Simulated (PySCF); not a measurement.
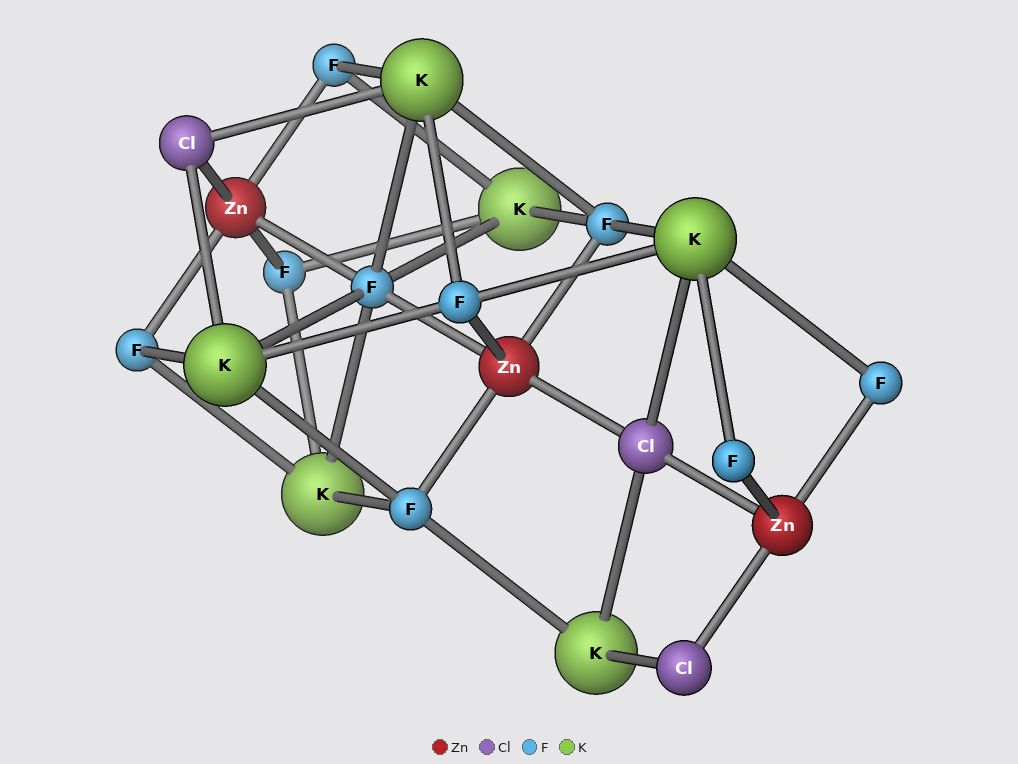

Geometry: a fixed input geometry, not necessarily a minimum. Method: B3LYP/def2-SVP, gas phase (PySCF 2.14.0). Excitations: vertical, linear response.

Predict the main results.

The species is K6Zn3Cl3F9.
- dipole moment: 10.84 D
- HOMO energy (Kohn–Sham orbital): −5.38 eV
- LUMO energy (Kohn–Sham orbital): −2.73 eV
- HOMO–LUMO gap: 2.65 eV
- mean static polarisability: 165.5 bohr³
- lowest vertical singlet excitation: 2.21 eV
- its oscillator strength: 0.004

Cost: the TDDFT B3LYP/def2-SVP run behind this (21 atoms in its input) took 10 min of wall time on 2 threads of Arm Neoverse N1, with a peak memory of 1.9 GiB. The host was shared, so the time is rough.
